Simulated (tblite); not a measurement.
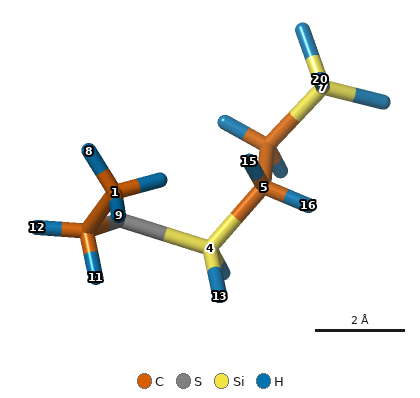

**Figure 1.** The structure as given in the input (stick view, seen at a tilt; atoms are numbered from 1 in the order of the input). Bond lengths as drawn: C–C 1.52 Å, C–H 1.10 to 1.13 Å, C–S 1.81 Å, C–Si 1.86 to 1.88 Å, H–Si 1.47 to 1.50 Å and S–Si 2.13 Å.

Geometry relaxation, with input and output: C4H14SSi2 (part 1 of 2)

- system: C4H14SSi2, SMILES CCS[SiH2]CC[SiH3]
- method: GFN2-xTB geometry optimisation, gas phase (tblite 0.8.0)

It belongs to a series of runs on one base structure; here: C replaced by Si.

### The program's output
```
step      E/eV     max force
  0    -609.48898    2.157
  1    -609.69946    0.800
  2    -609.79869    0.670
  3    -609.83406    0.461
  4    -609.87692    0.538
  5    -609.90133    0.369
  6    -609.92087    0.263
  7    -609.93680    0.306
  8    -609.95577    0.369
  9    -609.97109    0.296
 10    -609.98077    0.169
 11    -609.98674    0.155
 12    -609.99281    0.217
 13    -609.99976    0.223
 14    -610.00689    0.201
 15    -610.01430    0.190
 16    -610.02229    0.203
 17    -610.02992    0.208
 18    -610.03607    0.190
 19    -610.04132    0.178
 20    -610.04697    0.169
 21    -610.05365    0.223
 22    -610.05967    0.173
 23    -610.06335    0.161
 24    -610.06575    0.137
 25    -610.06826    0.120
 26    -610.07104    0.128
 27    -610.07373    0.139
 28    -610.07607    0.125
 29    -610.07830    0.135
 30    -610.08056    0.135
 31    -610.08268    0.139
 32    -610.08466    0.127
 33    -610.08662    0.103
 34    -610.08862    0.130
 35    -610.09056    0.121
 36    -610.09245    0.129
 37    -610.09454    0.116
 38    -610.09698    0.116
 39    -610.09938    0.111
 40    -610.10140    0.106
 41    -610.10311    0.100
 42    -610.10528    0.166
 43    -610.10783    0.175
 44    -610.11231    0.127
 45    -610.11340    0.124
 46    -610.11549    0.102
 47    -610.11746    0.137
 48    -610.11952    0.119
 49    -610.12076    0.101
 50    -610.12152    0.067
 51    -610.12222    0.076
 52    -610.12305    0.077
 53    -610.12388    0.069
 54    -610.12434    0.052
 55    -610.12470    0.050
 56    -610.12513    0.051
 57    -610.12576    0.074
 58    -610.12644    0.074
 59    -610.12693    0.055
 60    -610.12723    0.044
 61    -610.12751    0.050
 62    -610.12789    0.064
 63    -610.12839    0.057
 64    -610.12878    0.038
 65    -610.12908    0.039
 66    -610.12942    0.044
 67    -610.12990    0.062
 68    -610.13047    0.062
 69    -610.13094    0.048
 70    -610.13129    0.047
 71    -610.13164    0.046
 72    -610.13214    0.064
 73    -610.13285    0.078
 74    -610.13376    0.085
 75    -610.13475    0.093
 76    -610.13566    0.087
 77    -610.13646    0.063
 78    -610.13706    0.043
 79    -610.13741    0.032
 80    -610.13760    0.028
 81    -610.13775    0.028
 82    -610.13793    0.031
 83    -610.13822    0.037
 84    -610.13847    0.031
 85    -610.13866    0.027
 86    -610.13878    0.020
 87    -610.13886    0.018
 88    -610.13893    0.019
 89    -610.13902    0.023
 90    -610.13910    0.023
 91    -610.13917    0.019
 92    -610.13922    0.014
 93    -610.13926    0.014
 94    -610.13930    0.011
 95    -610.13933    0.013
 96    -610.13937    0.013
 97    -610.13940    0.012
 98    -610.13943    0.013
 99    -610.13946    0.013
100    -610.13951    0.019
101    -610.13956    0.024
102    -610.13963    0.024
103    -610.13972    0.025
104    -610.13982    0.024
105    -610.13996    0.032
106    -610.14013    0.042
107    -610.14031    0.038
108    -610.14044    0.030
109    -610.14053    0.026
110    -610.14061    0.021
111    -610.14072    0.032
112    -610.14087    0.035
113    -610.14099    0.022
114    -610.14105    0.018
115    -610.14108    0.016
116    -610.14111    0.014
117    -610.14115    0.014
118    -610.14118    0.010
119    -610.14120    0.012
120    -610.14122    0.012
121    -610.14124    0.013
122    -610.14128    0.018
123    -610.14133    0.018
124    -610.14138    0.019
125    -610.14143    0.021
126    -610.14149    0.020
127    -610.14157    0.019
128    -610.14166    0.022
129    -610.14172    0.014
130    -610.14176    0.014
131    -610.14180    0.013
132    -610.14185    0.017
133    -610.14189    0.018
134    -610.14193    0.012
135    -610.14197    0.016
136    -610.14202    0.016
137    -610.14207    0.011
138    -610.14210    0.009
```

### Trajectory as extended XYZ (Å, eV, eV/Å), 11 of the 139 frames kept, from step=0 to step=138
```
21
Properties=species:S:1:pos:R:3:forces:R:3 step=0 energy=-609.48898
C    -2.9095    0.8212    0.4095    0.1310   1.0390   0.3180
C    -3.1168   -0.3576   -0.5246   -1.2640  -0.8300   1.5380
S    -1.5710   -0.8543   -1.3331   -0.2380   0.0570  -1.2220
Si   -0.1165   -1.6432    0.0089   -0.2840  -1.5190   0.6660
C     1.1317   -0.3722    0.5578   -0.0500   0.2370   0.5580
C     2.1325   -0.0347   -0.5351    0.1240   0.2180  -0.2400
Si    3.2945    1.2478    0.1891    0.5370   0.9780  -0.0540
H    -3.1511    1.7786   -0.1103    0.2540  -0.6340   0.4960
H    -3.5401    0.7456    1.3416    0.6530   0.1010  -1.0280
H    -1.8322    0.8425    0.6938   -0.8890   0.1690   0.0580
H    -3.4626   -1.1815    0.1576    0.4120   0.1400  -0.8210
H    -3.9596   -0.1996   -1.2428    1.1150  -0.0790   0.2070
H    -0.8216   -2.2169    1.2056    0.1720   0.2660  -0.5450
H     0.6733   -2.7286   -0.6564   -0.5820   0.4340   0.0810
H     0.5726    0.5447    0.8692    0.7130  -0.5350   0.0320
H     1.7152   -0.7803    1.4099   -0.5560   0.4110  -0.2090
H     1.6255    0.4638   -1.3758    0.0600  -0.6440   0.0200
H     2.6769   -0.9414   -0.8648   -0.5170   0.4990  -0.0480
H     4.4877    0.6522    0.7976   -0.0900   0.0230  -0.0160
H     2.5170    2.0100    1.1881    0.2170  -0.0790  -0.0370
H     3.6453    2.2208   -0.8768    0.0830  -0.2540   0.2450
21
Properties=species:S:1:pos:R:3:forces:R:3 step=14 energy=-610.00689
C    -2.8679    0.8179    0.4258    0.0130   0.0830   0.0310
C    -3.0515   -0.4130   -0.4421   -0.0680  -0.1260   0.0180
S    -1.5828   -0.8956   -1.4204    0.0660   0.1090  -0.0860
Si   -0.1722   -1.6782    0.0093   -0.1380  -0.0140  -0.0730
C     1.0933   -0.3778    0.5727   -0.0280  -0.0120   0.1200
C     2.1022    0.0223   -0.5034   -0.0800  -0.0680  -0.0590
Si    3.3126    1.3310    0.1563    0.0140   0.0120  -0.0110
H    -3.0882    1.7107   -0.1497    0.0820   0.1120  -0.0120
H    -3.5415    0.7829    1.2785   -0.0950  -0.0090  -0.0160
H    -1.8563    0.9003    0.8119    0.0750  -0.0800  -0.0110
H    -3.3502   -1.2800    0.1444    0.0800  -0.0490   0.0500
H    -3.8136   -0.2318   -1.1982   -0.0530  -0.0450   0.0070
H    -0.9474   -2.1913    1.1380   -0.0120   0.0360  -0.0150
H     0.4653   -2.7467   -0.7444    0.0490  -0.0540   0.0080
H     0.5888    0.5258    0.9233   -0.0440  -0.0250   0.0310
H     1.6310   -0.7787    1.4318    0.0460  -0.0040   0.0820
H     1.5570    0.3816   -1.3760   -0.0010   0.0910  -0.0530
H     2.6456   -0.8636   -0.8334    0.0260  -0.0300  -0.0140
H     4.4615    0.6794    0.7688    0.1440  -0.1270   0.0590
H     2.6373    2.0865    1.2044   -0.0900   0.1510   0.0830
H     3.7683    2.2354   -0.8886    0.0140   0.0500  -0.1360
21
Properties=species:S:1:pos:R:3:forces:R:3 step=28 energy=-610.07607
C    -2.8447    0.8071    0.4214    0.0010  -0.0530   0.0280
C    -3.0108   -0.4424   -0.4265    0.0400  -0.0150  -0.0220
S    -1.5406   -0.7619   -1.4806   -0.0780   0.0140   0.0320
Si   -0.2025   -1.6540   -0.0478   -0.0090   0.0160   0.0020
C     1.0622   -0.3941    0.6059    0.0500   0.0340  -0.0090
C     2.0627    0.0484   -0.4645    0.0340   0.0310  -0.0310
Si    3.3170    1.3421    0.1553    0.0180   0.0220   0.0160
H    -2.9143    1.7044   -0.1927    0.0750  -0.0930   0.0370
H    -3.6105    0.8503    1.1945   -0.0890  -0.0080  -0.0830
H    -1.8774    0.7912    0.9207   -0.0010   0.0440  -0.0220
H    -3.1574   -1.3329    0.1862   -0.0230   0.0830   0.0020
H    -3.8469   -0.3498   -1.1197    0.0390   0.0270   0.0340
H    -1.0512   -2.1256    1.0421   -0.0420  -0.0310   0.0480
H     0.4180   -2.7736   -0.7391    0.0500  -0.0040  -0.0420
H     0.5462    0.4910    0.9878    0.0190  -0.0130   0.0240
H     1.5967   -0.8277    1.4530    0.0250   0.0070  -0.0100
H     1.5135    0.4461   -1.3204   -0.0310  -0.0060   0.0020
H     2.6099   -0.8226   -0.8312   -0.0540  -0.0270  -0.0190
H     4.4508    0.6452    0.7696   -0.0120   0.0150   0.0210
H     2.6889    2.2088    1.1557   -0.0220  -0.0050   0.0040
H     3.7815    2.1672   -0.9606    0.0110  -0.0360  -0.0090
21
Properties=species:S:1:pos:R:3:forces:R:3 step=41 energy=-610.10311
C    -2.8393    0.7986    0.4259   -0.0320   0.0250   0.0770
C    -2.9905   -0.4560   -0.4085   -0.0600   0.0420  -0.0080
S    -1.5386   -0.7587   -1.4712    0.0760  -0.0160  -0.0380
Si   -0.1940   -1.6377   -0.0389    0.0300  -0.0640   0.0090
C     1.0816   -0.3934    0.6288   -0.0430  -0.0530  -0.0480
C     2.0317    0.0696   -0.4803   -0.0120   0.0120   0.0380
Si    3.3113    1.3296    0.1446    0.0280   0.0360   0.0010
H    -2.7222    1.6711   -0.2164    0.0190  -0.0770   0.0560
H    -3.7293    0.9279    1.0400    0.0010   0.0660   0.0040
H    -1.9741    0.7251    1.0839   -0.0190   0.0060  -0.0360
H    -3.1356   -1.3393    0.2109   -0.0240   0.0020   0.0400
H    -3.8373   -0.3611   -1.0836   -0.0260  -0.0010  -0.0970
H    -1.0751   -2.1434    1.0157    0.0780  -0.0220   0.0050
H     0.4749   -2.7092   -0.7692   -0.0280   0.0000   0.0280
H     0.5811    0.4743    1.0677    0.0580  -0.0140  -0.0300
H     1.6579   -0.8564    1.4334   -0.0240   0.0150  -0.0430
H     1.4522    0.5079   -1.2967   -0.0420  -0.0060   0.0530
H     2.5356   -0.8006   -0.9076    0.0040   0.0260   0.0320
H     4.4119    0.6586    0.8405   -0.0200  -0.0450  -0.0020
H     2.6630    2.2387    1.0937   -0.0110   0.0300  -0.0250
H     3.8258    2.0713   -1.0037    0.0480   0.0400  -0.0150
21
Properties=species:S:1:pos:R:3:forces:R:3 step=55 energy=-610.12470
C    -2.8568    0.7997    0.4376    0.0000   0.0100   0.0010
C    -3.0110   -0.4490   -0.4067   -0.0200   0.0020   0.0100
S    -1.5269   -0.7783   -1.4278   -0.0010  -0.0320   0.0130
Si   -0.1651   -1.6703   -0.0174   -0.0260   0.0010  -0.0150
C     1.1057   -0.4144    0.6335    0.0020   0.0090  -0.0060
C     2.0071    0.1026   -0.4920    0.0020   0.0050  -0.0010
Si    3.3065    1.3482    0.1242   -0.0030  -0.0050   0.0000
H    -2.5752    1.6407   -0.1914    0.0190   0.0120   0.0070
H    -3.7986    1.0364    0.9293   -0.0040  -0.0170   0.0230
H    -2.0906    0.6575    1.1976    0.0030   0.0070  -0.0090
H    -3.2085   -1.3260    0.2087    0.0330  -0.0170  -0.0170
H    -3.8218   -0.3353   -1.1247    0.0070   0.0230  -0.0230
H    -0.9903   -2.2216    1.0548   -0.0180   0.0080   0.0140
H     0.4961   -2.7183   -0.7838    0.0050  -0.0260   0.0040
H     0.6113    0.4345    1.1114   -0.0160   0.0010  -0.0090
H     1.7115   -0.8867    1.4092    0.0340   0.0020  -0.0360
H     1.3833    0.5574   -1.2650   -0.0040   0.0050   0.0210
H     2.5073   -0.7437   -0.9680   -0.0040   0.0090   0.0010
H     4.3307    0.6238    0.8814   -0.0050   0.0070   0.0280
H     2.6470    2.3186    1.0019    0.0100   0.0180   0.0010
H     3.9294    2.0412   -1.0039   -0.0160  -0.0200  -0.0070
21
Properties=species:S:1:pos:R:3:forces:R:3 step=69 energy=-610.13094
C    -2.8373    0.7902    0.4459   -0.0140   0.0260   0.0140
C    -3.0016   -0.4431   -0.4200    0.0120   0.0240   0.0140
S    -1.5160   -0.8034   -1.4275    0.0040   0.0080  -0.0470
Si   -0.1652   -1.6945   -0.0106    0.0120   0.0070   0.0190
C     1.1081   -0.4300    0.6228    0.0140   0.0000   0.0040
C     1.9843    0.1320   -0.4992    0.0030   0.0050  -0.0080
Si    3.2951    1.3601    0.1274   -0.0020   0.0030   0.0030
H    -2.5269    1.6415   -0.1561    0.0160  -0.0270  -0.0160
H    -3.7870    1.0335    0.9202    0.0100  -0.0100   0.0220
H    -2.0929    0.6217    1.2227    0.0000  -0.0060  -0.0280
H    -3.2226   -1.3208    0.1856   -0.0060  -0.0330  -0.0300
H    -3.7956   -0.3034   -1.1527   -0.0010   0.0120   0.0230
H    -0.9996   -2.2035    1.0761   -0.0070  -0.0040   0.0100
H     0.4778   -2.7754   -0.7494   -0.0050   0.0180   0.0140
H     0.6066    0.3982    1.1297    0.0050  -0.0020   0.0030
H     1.7425   -0.9075    1.3712    0.0070  -0.0090   0.0130
H     1.3470    0.6098   -1.2460   -0.0240   0.0080   0.0070
H     2.4841   -0.6914   -1.0140   -0.0140  -0.0180   0.0020
H     4.2719    0.6391    0.9494   -0.0020  -0.0020  -0.0110
H     2.6648    2.3894    0.9595   -0.0200  -0.0030  -0.0310
H     3.9535    1.9743   -1.0262    0.0120   0.0020   0.0240
```

The GFN2-xTB geometry optimisation behind this (21 atoms in its input) took 2.1 s of wall time on one thread of Arm Neoverse N1, with a peak memory of 0.18 GiB. The host was shared, so the time is rough.
